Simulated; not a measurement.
# ZrN/WSe2/Mg under bias

Aim: the current through ZrN/WSe2/Mg at finite bias, with the potential solved under that bias. The lower electrode is ZrN rock salt(111), the upper one Mg hcp(0001); the barrier is WSe2 2H layers (two layers in the relaxed core). In the first transport cell, after relaxation, the nearest pair of electrode and barrier is Zr–Se at 2.71 Å, along the normal, at the lower face and Mg–Se at 2.76 Å, along the normal, at the upper one. All share a net of side 3.3 Å, which strains the lower electrode by +1.5 %, the upper one by +3.5 % and the barrier by +0.0 %, against typed lattice constants near PBE's. The first steps treat the bulk electrodes alone.

Calculated with an electronic-structure code; PBE+D3(BJ) DFT, plane waves, PAW files, in the first sound run; inputs show where later runs differ.

## 1. The structure

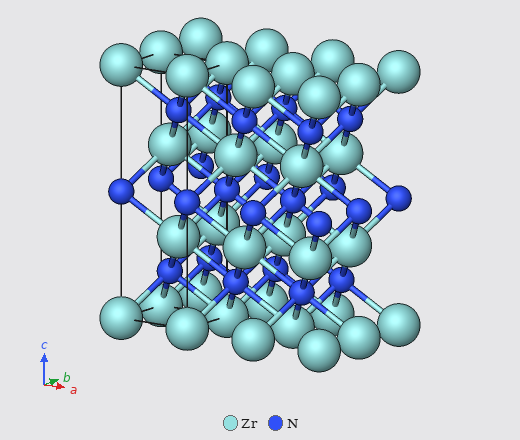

The cell as given, slightly off an axis (zirconium light teal, nitrogen blue). 3×2×1 cells are drawn. Bonds to atoms that aren't drawn are left out. Some periodic images of atoms are drawn too.

## 2. The strained electrode, 6 atoms, electrode ZrN rock salt(111)

The electrode is held to the junction's net and relaxed along the normal; its spacing is used for the ideal lead layers.

input.yaml

```yaml
crystal:
  lattice:
    - [3.3, 0.0, 0.0]
    - [-1.65, 2.8578838325, 0.0]
    - [0.0, 0.0, 7.8863160094]
  atoms:
    - { symbol: Zr, position: [0.0, 0.0, 0.0] }
    - { symbol: "N", position: [0.3333333333, 0.6666666667, 0.1666666667] }
    - { symbol: Zr, position: [0.6666666667, 0.3333333333, 0.3333333333] }
    - { symbol: "N", position: [0.0, 0.0, 0.5] }
    - { symbol: Zr, position: [0.3333333333, 0.6666666667, 0.6666666667] }
    - { symbol: "N", position: [0.6666666667, 0.3333333333, 0.8333333333] }
kpoints:
  mp_grid: { grid: [12, 12, 4] }
scf:
  occupations: { method: fermi_dirac, width: 0.1 }
  max_iter: 150
hamiltonian:
  xc: pbe
  dispersion: d3bj
relax:
  f_tol: 0.01
  max_steps: 40
  cell: { fix: [a, b, angles] }
```

Started as:

```sh
dft run input.yaml --threads 4 --pin off --max-ram 16384MiB --backend cpu --events-out ev --progress --plain --runs-dir out
```

Numbers of over 12 decimals in the logs are rounded to 6 here.

Log:

```text
Engine: dft, aarch64-unknown-linux-gnu
Pseudopotentials: kind: paw
Pseudopotential: Zr, paw, valence charge 12, recommended cutoff 420 eV (normal), Zr.paw
Pseudopotential: N, paw, valence charge 5, recommended cutoff 420 eV (normal), N.paw
Functional definition: PBE
  parameter kappa = 0.804
  parameter beta = 0.066725
  exchange = pbe_x(kappa = kappa, mu = beta*pi^2/3)
  correlation = pbe_c(beta = beta)
Crystal: 6 atoms, lattice volume = 74.376 Å³
Basis set: ecut = 420 eV, 1467 PW (Γ), exchange–correlation on 48×48×108 points (8 copies of the dense FFT grid, shifted against one another)
Bands: 32, of which v1, the nominal top of the filled ones, is band 26 counted from 1 (25 counted from 0)
Symmetry: 36 space group operations
Space group: R-3m (ITA 166), of the structure as read, at distance tolerance 4.2e-5 Å
k-points: 69 of 576
Non-local potential: Zr, projectors of the file, l = 0: 3, l = 1: 2, l = 2: 2, l = 3: 2
Non-local potential: N, projectors of the file, l = 0: 2, l = 1: 2, l = 2: 1
PAW form: soft (Blöchl's): semilocal exchange-correlation on the pseudo side does not see the compensation charge
PAW one-centre angular grid: Zr, 590 points (default); XC on 64 Gauss nodes
PAW one-centre angular grid: N, 110 points (default); XC on 64 Gauss nodes
Initial density: superposition of atomic densities (neutral atoms: chi_scale 0, normalization atom), corrected by the library's trained network
Initial wavefunctions: pseudopotential atomic-orbital guess
Functional: x = pbe(κ = 0.804, μ = 0.219515), c = pbe(β = 0.066725)
SCF iter   1: F=—  HF=-13716.404110 eV  |F-HF|=—  |Δ(HF+E_count)|=         —  Δρ=1.37e-3  dr2=1.65e-3  ethr=1.77e-3  ⟨swp⟩=4.6  Hψ=8392  notcnv=0
preconditioner: auto → Kerker (q_TF=auto, 2.562 Å⁻¹)  [metal: Δε(μ)=0.056 eV  Ē_g=17.307 eV  σ=0.100 eV  W_gap=0.14  n_scr=24 (ndim 8)  ℏωp=28.9 eV  f_vac=0.000  D(μ)=1.89/eV (n_scr^D=4)]
SCF iter   2: F=—  HF=-13716.401918 eV  |F-HF|=—  |Δ(HF+E_count)|=   2.19e-3  Δρ=5.53e-4  dr2=1.86e-4  ethr=3.24e-6  ⟨swp⟩=2.0  Hψ=4499  notcnv=0
SCF iter   3: F=—  HF=-13716.401956 eV  |F-HF|=—  |Δ(HF+E_count)|=   3.84e-5  Δρ=2.62e-4  dr2=4.73e-5  ethr=3.66e-7  ⟨swp⟩=2.3  Hψ=3712  notcnv=0
SCF iter   4: F=—  HF=-13716.401954 eV  |F-HF|=—  |Δ(HF+E_count)|=   1.98e-6  Δρ=4.44e-5  dr2=1.02e-6  ethr=9.28e-8  ⟨swp⟩=2.0  Hψ=3680  notcnv=0
iter 5 did not close the SCF: its close was put off for the readings that it lacked (scf_convergence_deferred on its scf_iter line)
SCF iter   5: F=-13716.401955 eV  HF=-13716.401955 eV  |F-HF|=3.24e-9  |Δ(HF+E_count)|=   2.13e-7  Δρ=6.71e-6  dr2=2.91e-8  ethr=2.00e-9  ⟨swp⟩=2.9  Hψ=4045  notcnv=0
SCF iter   6: F=-13716.401955 eV  HF=-13716.401955 eV  |F-HF|=1.11e-9  |Δ(HF+E_count)|=   3.00e-9  Δρ=2.32e-6  dr2=2.70e-9  ethr=5.70e-11  ⟨swp⟩=2.0  Hψ=6815  notcnv=0
SCF 1 converged in 6 iterations: F = -13716.401955 eV  dr2 = 2.70e-9
  greatest PAW one-centre occupation: 0.995 electrons in one spin orbital (limit 2), on the Zr atom at site 4 (counted from 0), in its partial waves of l = 0
relax step   1: F+E_penalty+E_count = -13716.40195469 eV  Δ(F+E_penalty+E_count) = +0.000e0 eV  max|allowed force component| = 2.962e-27 eV/Å  Δτ_max = 0.0000 Å  P = -10.798 GPa  Ω = 74.376 Å³  fix = [a, b, alpha, beta, gamma]  reactions: a -12.710, b -12.710 GPa  (6 SCF iters, dr2 threshold 1.00e-7 eV, accepted)
Crystal: 6 atoms, lattice volume = 71.525 Å³
Basis set: ecut = 420 eV, 1417 PW (Γ), exchange–correlation on 48×48×108 points (8 copies of the dense FFT grid, shifted against one another)
Initial density: handed on by an earlier stage of this run
Initial wavefunctions: those handed on with the density
iter 1 solved again at ethr=4.43e-5 eV; its pass at ethr=3.10e-3 eV (dr2=2.26e-2 eV) is discarded
SCF iter   1: F=—  HF=-13716.400226 eV  |F-HF|=—  |Δ(HF+E_count)|=         —  Δρ=5.64e-3  dr2=2.30e-2  ethr=4.43e-5  ⟨swp⟩=1.5  Hψ=12057  notcnv=0
preconditioner: auto → Kerker (q_TF=auto, 2.579 Å⁻¹)  [metal: Δε(μ)=0.012 eV  Ē_g=17.444 eV  σ=0.100 eV  W_gap=0.03  n_scr=24 (ndim 8)  ℏωp=29.5 eV  f_vac=0.000  D(μ)=1.78/eV (n_scr^D=4)]
SCF iter   2: F=—  HF=-13716.395097 eV  |F-HF|=—  |Δ(HF+E_count)|=   5.13e-3  Δρ=1.57e-3  dr2=1.35e-3  ethr=4.43e-5  ⟨swp⟩=2.0  Hψ=3084  notcnv=0
SCF iter   3: F=—  HF=-13716.394885 eV  |F-HF|=—  |Δ(HF+E_count)|=   2.12e-4  Δρ=8.96e-4  dr2=4.89e-4  ethr=2.64e-6  ⟨swp⟩=1.0  Hψ=2209  notcnv=0
SCF iter   4: F=—  HF=-13716.394791 eV  |F-HF|=—  |Δ(HF+E_count)|=   9.37e-5  Δρ=1.25e-4  dr2=7.40e-6  ethr=9.59e-7  ⟨swp⟩=3.0  Hψ=4172  notcnv=0
SCF iter   5: F=-13716.394793 eV  HF=-13716.394793 eV  |F-HF|=5.70e-8  |Δ(HF+E_count)|=   1.47e-6  Δρ=1.91e-5  dr2=1.92e-7  ethr=1.18e-9  ⟨swp⟩=4.0  Hψ=7841  notcnv=0
SCF 2 converged in 5 iterations: F = -13716.394793 eV  dr2 = 1.92e-7
  greatest PAW one-centre occupation: 0.996 electrons in one spin orbital (limit 2), on the Zr atom at site 4 (counted from 0), in its partial waves of l = 0
relax step   2: F+E_penalty+E_count = -13716.39479277 eV  Δ(F+E_penalty+E_count) = +7.162e-3 eV  max|allowed force component| = 4.378e-27 eV/Å  Δτ_max = 0.0000 Å  P = -1.579 GPa  Ω = 71.525 Å³  energy of the carried Pulay correction = +6.533e-3 eV  fix = [a, b, alpha, beta, gamma]  (5 SCF iters, dr2 threshold 6.00e-7 eV, rejected (line search))
Crystal: 6 atoms, lattice volume = 73.127 Å³
Basis set: ecut = 420 eV, 1453 PW (Γ), exchange–correlation on 48×48×108 points (8 copies of the dense FFT grid, shifted against one another)
iter 1 solved again at ethr=1.55e-5 eV; its pass at ethr=3.10e-3 eV (dr2=7.91e-3 eV) is discarded
SCF iter   1: F=—  HF=-13716.435459 eV  |F-HF|=—  |Δ(HF+E_count)|=         —  Δρ=3.30e-3  dr2=8.22e-3  ethr=1.55e-5  ⟨swp⟩=1.4  Hψ=11381  notcnv=0
preconditioner: auto → Kerker (q_TF=auto, 2.569 Å⁻¹)  [metal: Δε(μ)=0.035 eV  Ē_g=17.348 eV  σ=0.100 eV  W_gap=0.09  n_scr=24 (ndim 8)  ℏωp=29.1 eV  f_vac=0.000  D(μ)=1.82/eV (n_scr^D=4)]
SCF iter   2: F=—  HF=-13716.433660 eV  |F-HF|=—  |Δ(HF+E_count)|=   1.80e-3  Δρ=9.06e-4  dr2=4.60e-4  ethr=1.55e-5  ⟨swp⟩=2.0  Hψ=3094  notcnv=0
SCF iter   3: F=—  HF=-13716.433589 eV  |F-HF|=—  |Δ(HF+E_count)|=   7.02e-5  Δρ=5.21e-4  dr2=1.72e-4  ethr=9.03e-7  ⟨swp⟩=1.0  Hψ=2208  notcnv=0
SCF iter   4: F=—  HF=-13716.433550 eV  |F-HF|=—  |Δ(HF+E_count)|=   3.99e-5  Δρ=7.16e-5  dr2=2.55e-6  ethr=3.37e-7  ⟨swp⟩=3.0  Hψ=4176  notcnv=0
SCF iter   5: F=—  HF=-13716.433560 eV  |F-HF|=—  |Δ(HF+E_count)|=   1.04e-5  Δρ=1.04e-5  dr2=6.54e-8  ethr=5.00e-9  ⟨swp⟩=2.0  Hψ=3242  notcnv=0
SCF iter   6: F=—  HF=-13716.433560 eV  |F-HF|=—  |Δ(HF+E_count)|=   2.66e-8  Δρ=2.92e-6  dr2=3.82e-9  ethr=1.28e-10  ⟨swp⟩=2.3  Hψ=3962  notcnv=0
SCF iter   7: F=-13716.433560 eV  HF=-13716.433560 eV  |F-HF|=2.55e-11  |Δ(HF+E_count)|=   2.10e-9  Δρ=2.99e-7  dr2=4.03e-11  ethr=1.00e-12  ⟨swp⟩=3.0  Hψ=9037  notcnv=0
SCF 3 converged in 7 iterations: F = -13716.433560 eV  dr2 = 4.03e-11
relax step   3: F+E_penalty+E_count = -13716.43355995 eV  Δ(F+E_penalty+E_count) = -3.161e-2 eV  max|allowed force component| = 4.622e-29 eV/Å  Δτ_max = 0.0000 Å  P = -6.980 GPa  Ω = 73.127 Å³  energy of the carried Pulay correction = +2.831e-3 eV  fix = [a, b, alpha, beta, gamma]  reactions: a -10.309, b -10.309 GPa  (7 SCF iters, accepted)
[...]
relax step   4: F+E_penalty+E_count = -13716.43375822 eV  Δ(F+E_penalty+E_count) = -1.983e-4 eV  max|allowed force component| = 5.904e-27 eV/Å  Δτ_max = 0.0000 Å  P = -6.786 GPa  Ω = 73.066 Å³  energy of the carried Pulay correction = +2.970e-3 eV  fix = [a, b, alpha, beta, gamma]  reactions: a -10.185, b -10.185 GPa  (3 SCF iters, dr2 threshold 2.63e-7 eV, accepted)
[...]
relax step   5: F+E_penalty+E_count = -13716.43113356 eV  Δ(F+E_penalty+E_count) = +2.625e-3 eV  max|allowed force component| = 1.501e-28 eV/Å  Δτ_max = 0.0000 Å  P = -6.841 GPa  Ω = 73.066 Å³  fix = [a, b, alpha, beta, gamma]  reactions: a -10.220, b -10.220 GPa  stress off target by 8.53e-2 GPa on what of the cell is left free  SCF on the basis re-selected at this cell (its energy is not comparable with the rows above)  (5 SCF iters)
[...]
relax step   6: F+E_penalty+E_count = -13716.43117289 eV  Δ(F+E_penalty+E_count) = -3.933e-5 eV  max|allowed force component| = 8.868e-27 eV/Å  Δτ_max = 0.0000 Å  P = -6.793 GPa  Ω = 73.051 Å³  energy of the carried Pulay correction = +3.525e-5 eV  fix = [a, b, alpha, beta, gamma]  reactions: a -10.189, b -10.189 GPa  (3 SCF iters, dr2 threshold 1.82e-8 eV, accepted)
iter 1 solved again at ethr=3.84e-8 eV; its pass at ethr=3.10e-3 eV (dr2=1.96e-5 eV) is discarded
SCF iter   1: F=—  HF=-13716.431111 eV  |F-HF|=—  |Δ(HF+E_count)|=         —  Δρ=5.08e-6  dr2=1.46e-8  ethr=3.84e-8  ⟨swp⟩=3.1  Hψ=15025  notcnv=0
SCF iter   2: F=—  HF=-13716.431122 eV  |F-HF|=—  |Δ(HF+E_count)|=   1.07e-5  Δρ=3.22e-6  dr2=6.68e-9  ethr=2.86e-11  ⟨swp⟩=2.0  Hψ=3774  notcnv=0
SCF iter   3: F=—  HF=-13716.431122 eV  |F-HF|=—  |Δ(HF+E_count)|=   1.20e-9  Δρ=1.18e-6  dr2=9.06e-10  ethr=1.31e-11  ⟨swp⟩=2.4  Hψ=3390  notcnv=0
SCF iter   4: F=-13716.431122 eV  HF=-13716.431122 eV  |F-HF|=2.91e-11  |Δ(HF+E_count)|=  1.53e-10  Δρ=4.48e-7  dr2=4.84e-11  ethr=1.00e-12  ⟨swp⟩=3.0  Hψ=8635  notcnv=0
SCF 7 converged in 4 iterations: F = -13716.431122 eV  dr2 = 4.84e-11
relax step   7: F+E_penalty+E_count = -13716.43112156 eV  Δ(F+E_penalty+E_count) = +5.134e-5 eV  max|allowed force component| = 2.731e-28 eV/Å  Δτ_max = 0.0000 Å  P = -6.794 GPa  Ω = 73.051 Å³  fix = [a, b, alpha, beta, gamma]  reactions: a -10.189, b -10.189 GPa  stress off target by 2.44e-3 GPa on what of the cell is left free  SCF on the basis re-selected at this cell (its energy is not comparable with the rows above)  (4 SCF iters)
basis re-selected at this cell: Δ(F+E_penalty+E_count) = +5.134e-5 eV, ΔP = -0.000 GPa vs the last step (what re-selecting the basis moved, of the pressure what is left beyond the Pulay correction that the steps carried, after the strain that the cell walked since its last selection, with what the two solves' SCF thresholds leave and, on support functions, any second-order correction that the steps lacked; it is no m [...]
SCF converged after 4 iterations
Free energy (F): -13716.431122 eV
Harris-Foulkes:  -13716.431122 eV  (|F-HF|=2.91e-11)
Internal energy: -13716.369811 eV  (E = F + TS)
E sigma→0 (E₀):  -13716.400466 eV
Entropy (-TS):   -0.061311 eV (-10.219 meV/atom)
Fermi energy:    17.478820 eV
--- Per-component energies (eV) ---
  E_band       = -87.713511
  E_kinetic    = 1400.524681
  E_local      = -1886.256328  (includes V_loc(G=0)·N_el)
  E_nonlocal   = 369.450189
  E_hartree    = 567.372282
  E_xc         = -672.212795
  E_vxc        = -811.445378  (∫ρ·V_xc dr)
  E_paw        = -9241.150157  (= ΣΔE_a)
  E_vpaw       = -294.731582  (= ΣTr[D̂ρ^β])
  E_aug_tail   = 0.000341  (compensation charges beyond the density's cutoff)
  E_ewald      = -4251.569150
  E_disp       = -2.528873  (pairwise vdW)
  E_smearing   = -0.061311  (= −TS)
  E_closure    = -0.000000  (closes the sum)
  Σ components = -13716.431122   (vs F -13716.431122, Δ=0.00e0)
--- Forces (eV/Å), atoms counted from 1 ---
  atom   1  Zr     0.00000000    -0.00000000     0.00000000
  atom   2  N      0.00000000     0.00000000     0.00000000
  atom   3  Zr    -0.00000000    -0.00000000    -0.00000000
  atom   4  N      0.00000000    -0.00000000     0.00000000
  atom   5  Zr     0.00000000    -0.00000000     0.00000000
  atom   6  N     -0.00000000     0.00000000    -0.00000000
  max |Σ_I F_I| component: 2.32e-28 eV/Å
--- Stress (GPa, compression-positive) ---
      -10.189153      -0.000000      -0.000000
        0.000000     -10.189153       0.000000
       -0.000000       0.000000      -0.002440
  P = ⅓ Tr σ = -6.7936 GPa (-67.936 kbar)
--- Relaxed structure (5 steps of the walk, 4 accepted, 2 SCFs on fresh bases) ---
  F+E_penalty+E_count = -13716.43112156 eV   max|allowed force component| = 2.731e-28 eV/Å   (the final SCF, on the basis selected at the relaxed cell)
  cell:  # Å, volume = 73.0511 Å³
    - [3.300000, 0, 0]
    - [-1.650000, 2.857884, 0]
    - [0, 0, 7.745838]
  atoms:
    - { symbol: Zr, position: [0, 0, 0] }
    - { symbol: N, position: [0.333333, 0.666667, 0.166667] }
    - { symbol: Zr, position: [0.666667, 0.333333, 0.333333] }
    - { symbol: N, position: [0, 0, 0.500000] }
    - { symbol: Zr, position: [0.333333, 0.666667, 0.666667] }
    - { symbol: N, position: [0.666667, 0.333333, 0.833333] }
```

Elapsed: 14 s, on 4 threads of Arm Neoverse V1, shared host; peak memory 0.48 GiB.

This run has no spin polarisation although its electron count is odd.

Step by step:

```csv
step,energy less that of the first step (eV),largest force component (eV/Å),pressure (GPa),volume (Å³)
1,0.0000,0.0000,-10.80,74.38
2,0.0072,0.0000,-1.58,71.52
3,-0.0316,0.0000,-6.98,73.13
4,-0.0318,0.0000,-6.79,73.07
5*,-0.0292,0.0000,-6.84,73.07
6,-0.0292,0.0000,-6.79,73.05
7*,-0.0292,0.0000,-6.79,73.05
```

Relaxation steps marked * repeat the geometry before them on a plane-wave basis chosen anew for their cell, so energy and pressure can jump there. Relaxation step 2 was tried and not accepted.

Forces are held to the 36 operations that the run works with; a distortion that breaks them can't arise in this run.

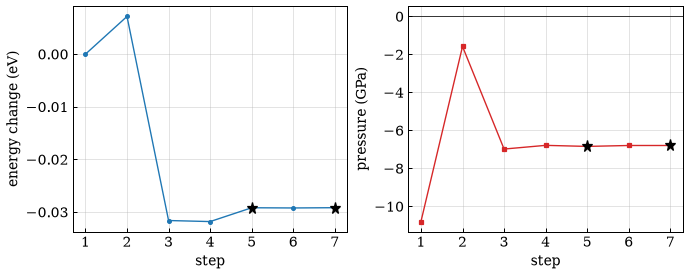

Energy and pressure along the relaxation. Stars mark steps on a basis chosen anew.

```
conventional cell, symmetrised  before  after  change
                         a (Å)   3.300  3.300  +0.0 %
                         b (Å)   3.300  3.300  +0.0 %
                         c (Å)   7.886  7.746  -1.8 %
              volume (Å³/atom)   12.40  12.18  -1.8 %
```

Final coordinates:

```cif
data_structure
_symmetry_space_group_name_H-M 'P 1'
_symmetry_Int_Tables_number 1
_cell_length_a 3.3000
_cell_length_b 3.3000
_cell_length_c 7.7458
_cell_angle_alpha 90.000
_cell_angle_beta 90.000
_cell_angle_gamma 120.000
_cell_volume 73.05
loop_
_atom_site_label
_atom_site_type_symbol
_atom_site_fract_x
_atom_site_fract_y
_atom_site_fract_z
_atom_site_occupancy
Zr1 Zr 0.00000 0.00000 0.00000 1
N2 N 0.33333 0.66667 0.16667 1
Zr3 Zr 0.66667 0.33333 0.33333 1
N4 N 0.00000 0.00000 0.50000 1
Zr5 Zr 0.33333 0.66667 0.66667 1
N6 N 0.66667 0.33333 0.83333 1
```

This step gave:

```yaml
free_energy: -13716.4311 eV
fermi_energy: 17.48 eV
pressure: -6.794 GPa
```

[end of part 1 of 5]

[Logs are printed without paths, hosts, clocks, repeated set-up lines and the standing remarks that a program may print on its own settings, such as how far it seeks lower states.]

[Hosts, paths, dates, database ids (printed as entryN), source tags and the programs' standing remarks are cut or masked in the printed files.]
